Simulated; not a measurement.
# How the conductance of TiC/MgO/NbN changes with thickness, part 8 of 8

Aim: the conductance of TiC/MgO/NbN junctions as the barrier thickens. The lower electrode is TiC rock salt(111), the upper one NbN rock salt(111); the barrier is MgO rock salt(111) (O and Mg faces). In the first transport cell, after relaxation, the nearest pair of electrode and barrier is C–O at 1.33 Å, along the normal, at the lower face and Nb–Mg at 3.12 Å, at a slant, at the upper one. All share a net of side 3.033 Å, which strains the lower electrode by -0.9 %, the upper one by -3.0 % and the barrier by +0.9 %, against typed lattice constants near PBE's. The first steps treat the bulk electrodes alone.

PBE DFT, plane waves, PAW files (the session's first sound run).

So far, transmission at the Fermi level (a spin, zone mean): step 5 (the open system: T(E)) 4.7e-5; step 7 (conductance on a fine mesh, 36 atoms) 7.2e-5; step 10 (conductance, atomic planes in the barrier 14, gap between the electrodes 19.77 Å) 5.9e-8; step 12 (conductance on a fine mesh, atomic planes in the barrier 18, gap between the …) 3.7e-9; step 15 (a check of the settings, 36 atoms) 4.7e-5. Also channels of the lower lead: step 5 0.354; step 7 0.31; step 15 0.354.

## 16. A check of the settings, 34 atoms

This step: LDA DFT, plane waves, PAW files; ballistic transmission by layer matching between semi-infinite leads; changed: hamiltonian.xc = "lda", scf.eigensolver.kind = "davidson".

System of this step: TiC/MgO/NbN. The cell holds 34 atoms: 8 C, 7 Ti, 2 O, 2 Mg, 8 Nb and 7 N. Its edges and angles: a = 3.033 Å, b = 3.033 Å, c = 57.906 Å, α = 90.0°, β = 90.0°, γ = 120.0°. Regions: left electrode, 15 atoms (8 C and 7 Ti); barrier, 4 atoms (2 O and 2 Mg); right electrode, 15 atoms (8 Nb and 7 N). Vacuum lies along c.

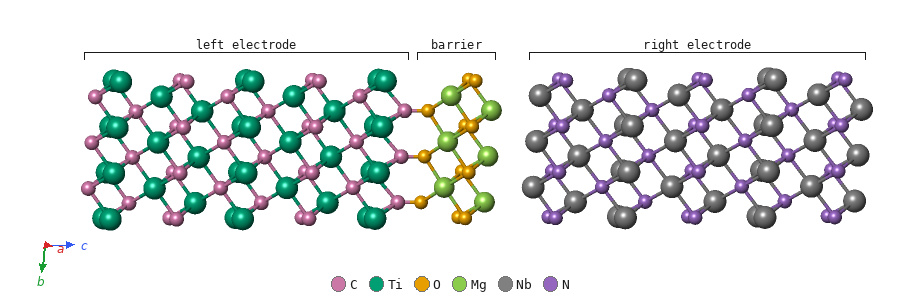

The cell of this step (carbon pink, titanium teal, oxygen orange, magnesium green, niobium grey, nitrogen purple). 1×3×1 cells are drawn. Some periodic images of atoms are drawn too.

This run repeats an earlier one, its twin (the conductance run, 4 atomic planes between the electrodes), with two settings changed (hamiltonian.xc, scf.eigensolver.kind; files written aside). It is meant to test how much rests on the functional and whether the numerical route changes the result or only the time. Where the input is shown as a difference, that is against the step before, not the twin.

Input file input.yaml:

```yaml
crystal:
  lattice:
    - [3.033, 0.0, 0.0]
    - [-1.5165, 2.6266550497, 0.0]
    - [0.0, 0.0, 57.9060122427]
  atoms:
    - { symbol: C, position: [0.66666667, 0.33333333, 0.1208855476] }
    - { symbol: Ti, position: [0.0, 0.0, 0.1426136147] }
    - { symbol: C, position: [0.33333333, 0.66666667, 0.1643416818] }
    - { symbol: Ti, position: [0.66666667, 0.33333333, 0.186069749] }
    - { symbol: C, position: [0.0, 0.0, 0.2077978161] }
    - { symbol: Ti, position: [0.33333333, 0.66666667, 0.2295258832] }
    - { symbol: C, position: [0.66666667, 0.33333333, 0.2512539503] }
    - { symbol: Ti, position: [0.0, 0.0, 0.2729820174] }
    - { symbol: C, position: [0.33333333, 0.66666667, 0.2947100845] }
    - { symbol: Ti, position: [0.66666667, 0.33333333, 0.3164381516] }
    - { symbol: C, position: [0.0, 0.0, 0.3381662187] }
    - { symbol: Ti, position: [0.33333333, 0.66666667, 0.3598942859] }
    - { symbol: C, position: [0.66666667, 0.33333333, 0.381622353] }
    - { symbol: Ti, position: [0.0, 0.0, 0.4033504201] }
    - { symbol: C, position: [0.33333333, 0.66666667, 0.4290856006] }
    - { symbol: O, position: [0.33333333, 0.66666667, 0.4520679554] }
    - { symbol: Mg, position: [0.66666667, 0.33333333, 0.4713723585] }
    - { symbol: O, position: [0.0, 0.0, 0.4921256863] }
    - { symbol: Mg, position: [0.33333333, 0.66666667, 0.5144767812] }
    - { symbol: Nb, position: [0.66666667, 0.33333333, 0.5590463913] }
    - { symbol: "N", position: [0.0, 0.0, 0.581182726] }
    - { symbol: Nb, position: [0.33333333, 0.66666667, 0.6041005511] }
    - { symbol: "N", position: [0.66666667, 0.33333333, 0.6270183762] }
    - { symbol: Nb, position: [0.0, 0.0, 0.6499362013] }
    - { symbol: "N", position: [0.33333333, 0.66666667, 0.6728540264] }
    - { symbol: Nb, position: [0.66666667, 0.33333333, 0.6957718515] }
    - { symbol: "N", position: [0.0, 0.0, 0.7186896766] }
    - { symbol: Nb, position: [0.33333333, 0.66666667, 0.7416075017] }
    - { symbol: "N", position: [0.66666667, 0.33333333, 0.7645253268] }
    - { symbol: Nb, position: [0.0, 0.0, 0.787443152] }
    - { symbol: "N", position: [0.33333333, 0.66666667, 0.8103609771] }
    - { symbol: Nb, position: [0.66666667, 0.33333333, 0.8332788022] }
    - { symbol: "N", position: [0.0, 0.0, 0.8561966273] }
    - { symbol: Nb, position: [0.33333333, 0.66666667, 0.8791144524] }
kpoints:
  mp_grid: { grid: [12, 12, 1] }
scf:
  occupations: { method: fermi_dirac, width: 0.1 }
  max_iter: 150
  eigensolver: { kind: davidson }
hamiltonian:
  xc: lda
output:
  transmission:
    kmesh: [30, 30]
    e_range: [-0.26, 0.27]
    de: 0.0375
    leads: [[6, 8], [26, 28]]
```

Launch:

```
dft run input.yaml --threads 4 --pin off --max-ram 12288MiB --backend cpu --events-out ev --progress --plain --runs-dir out
```

Numbers of over 12 decimals in the logs are rounded to 6 here.

The program printed:

```text
[...]
Crystal: 34 atoms, lattice volume = 461.317 Å³
Basis set: ecut = 420 eV, 8929 PW (Γ)
Bands: 178, of which v1, the nominal top of the filled ones, is band 144 counted from 1 (143 counted from 0)
Symmetry: 6 space group operations
[...]
k-points: 19 of 144 (time reversal used)
[...]
SCF iter   1: F=—  HF=-62195.212406 eV  |F-HF|=—  |Δ(HF+E_count)|=         —  Δρ=2.90e-2  dr2=6.82e2  ethr=1.77e-3  ⟨swp⟩=5.3  Hψ=14083  notcnv=0
[...]
SCF iter  13: F=-62193.601277 eV  HF=-62193.601278 eV  |F-HF|=3.06e-8  |Δ(HF+E_count)|=  9.90e-10  Δρ=1.40e-6  dr2=3.60e-8  ethr=4.02e-11  ⟨swp⟩=4.8  Hψ=6942  notcnv=0  defer=3
SCF 1 converged in 13 iterations: F = -62193.601277 eV  dr2 = 3.60e-8
[...]
transmission: 386 of 3822 steps passed
transmission: 772 of 3822 steps passed
[...]
transmission: 3822 of 3822 steps passed
SCF converged after 13 iterations
Free energy (F): -62193.601277 eV
[...]
Internal energy: -62193.096284 eV  (E = F + TS)
E sigma→0 (E₀):  -62193.348781 eV
Entropy (-TS):   -0.504993 eV (-14.853 meV/atom)
Fermi energy:    11.383477 eV
[...]
--- Band table (eV; the first three rows and the last of 19) ---
  k-point 0: bands = [... 140 lower, 11.0854, 11.0854, 11.1912, 11.3836, 11.3836, 11.4477, 11.4477, 11.6270, ... 30 higher]
  k-point 1: bands = [... 140 lower, 10.9564, 10.9982, 11.2578, 11.2757, 11.3021, 11.3228, 11.5551, 11.5637, ... 30 higher]
  k-point 2: bands = [... 140 lower, 10.9366, 10.9542, 11.1363, 11.1433, 11.2036, 11.3870, 11.4700, 11.5925, ... 30 higher]
  k-point 18: bands = [... 140 lower, 11.1343, 11.1874, 11.2649, 11.2753, 11.8131, 11.9394, 11.9757, 12.1984, ... 30 higher]
--- Transmission ---
  basis      : 73 plane waves across, 42 finite elements along
  points     : 91, standing for a mesh of 30 x 30
[...]
filled         : 10.8 meV under the level at which it is neutral
    channels       : 3.166667e-1 a spin
[...]
slowest decay  : 0.0269 /Å at (0.2667, 0.0667)
[...]
filled         : 13.6 meV under the level at which it is neutral
    channels       : 1.615556e0 a spin
[...]
slowest decay  : 0.0118 /Å at (0.2333, 0.2333)
  junction   : crystal 0 to crystal 1, 15.91 to 40.14 Å
    transmission   : 6.085067e-4 a spin
[...]
resistance     : 1.3691e0 Ω µm² beyond half of each lead's own
```

Run time: 4.4 min. Hardware: 4 threads of Arm Neoverse V1, shared host; peak memory 2.5 GiB.

This step gave:

```
free energy                                         : -62193.6013 eV
Fermi energy                                        : 11.38 eV
transmission at the Fermi level (a spin, zone mean) : 6.09e-4
channels of the lower lead                          : 0.3167
channels of the upper lead                          : 1.616
potential step in the lower lead                    : 33.5 meV
ballistic conductance of the lower lead             : 3.05e14 S/m²
potential step in the upper lead                    : 12.3 meV
ballistic conductance of the upper lead             : 1.59e15 S/m²
junction conductance                                : 7.29e11 S/m²
error estimates by source, in the log's order       : 3.4, 0.1, 27.2, 49.6, 0.5 %
resistance-area product beyond the leads            : 1.369 Ω um²
```

One spin. The transmission, zone mean by energy, zero at the Fermi level:

| energy (eV) | transmission, zone mean |
| --- | --- |
| -0.260 | 4.4e-4 |
| -0.223 | 3.8e-4 |
| -0.185 | 7.3e-4 |
| -0.147 | 0.00101 |
| -0.110 | 7.8e-4 |
| -0.072 | 7.0e-4 |
| -0.035 | 8.1e-4 |
| 0.003 | 6.1e-4 |
| 0.040 | 7.2e-4 |
| 0.077 | 8.6e-4 |
| 0.115 | 8.5e-4 |
| 0.152 | 9.8e-4 |
| 0.190 | 8.4e-4 |
| 0.228 | 7.9e-4 |
| 0.265 | 0.00109 |

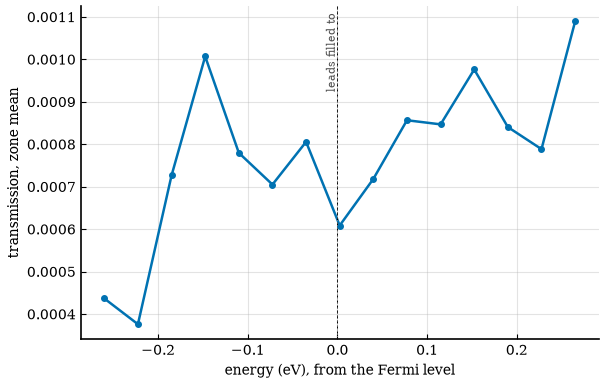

Transmission, zone mean, plotted against energy.

One spin. Table of open channels, zone mean by energy, zero at the Fermi level:

| energy (eV) | lower lead | upper lead |
| --- | --- | --- |
| -0.260 | 0.333 | 1.69 |
| -0.223 | 0.3 | 1.71 |
| -0.185 | 0.313 | 1.72 |
| -0.147 | 0.32 | 1.76 |
| -0.110 | 0.293 | 1.69 |
| -0.072 | 0.327 | 1.66 |
| -0.035 | 0.303 | 1.61 |
| 0.003 | 0.317 | 1.62 |
| 0.040 | 0.317 | 1.64 |
| 0.077 | 0.35 | 1.68 |
| 0.115 | 0.373 | 1.70 |
| 0.152 | 0.38 | 1.72 |
| 0.190 | 0.387 | 1.69 |
| 0.228 | 0.407 | 1.72 |
| 0.265 | 0.453 | 1.81 |

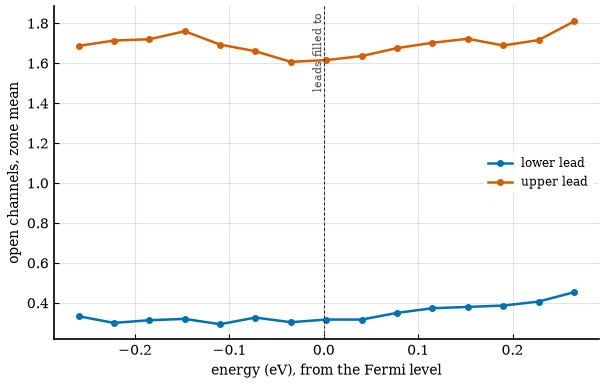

Open channels, zone mean against energy.

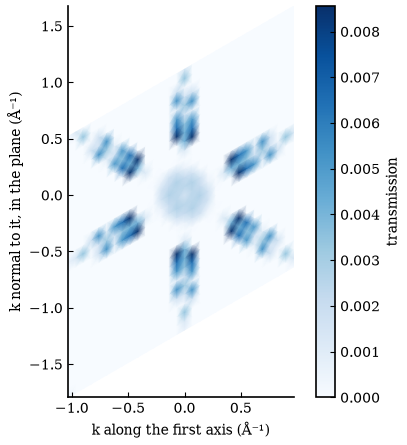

Transmission over k1 and k2. At 0.0025 eV from the Fermi level.

The conductance is 7.3e11 S/m² against 6.7e11 S/m² in the twin: a change of +9 %, at 1.4 times the CPU time.

## 17. What came out

| Quantity | Value |
| --- | --- |
| 1/G at 7.53 Å gap | 1.49 Ω um² |
| 1/G at 24.7 Å gap | 2.6e5 Ω um² |
| decay constant β | 0.7 Å⁻¹ |

What this shows: A fit of ln G against d gives β = 0.7 Å⁻¹, and step by step the slopes are 0.91, 0.95, 0.68, 0.58, 0.57 and 0.56 Å⁻¹. They differ by more than a fifth, so the fit is an average; how much of this is a real bend and how much error of the runs wasn't traced. At the Fermi level the layers of the barrier in the wide-window run (6 planes) hold from 0.0018 to 0.17 states an eV and atom. The program's largest error estimate on these conductances is 55 %, from the leads' potential steps, in the run that gave 7.3e10 S/m². In 7 of these 7 runs a lead's potential steps by more than 25 meV, which the program flags as too much. No spin-orbit coupling, phonons, disorder or image charges enter; the interfaces are ordered, one cell wide and lattice-matched by strain. Semilocal gaps are too small, which can bring a band edge of the barrier nearer to the Fermi level than it is.

[Logs are printed without paths, hosts, clocks, repeated set-up lines and the standing remarks that a program may print on its own settings, such as how far it seeks lower states.]

[Hosts, paths, dates, database ids (printed as entryN), source tags and the programs' standing remarks are cut or masked in the printed files.]
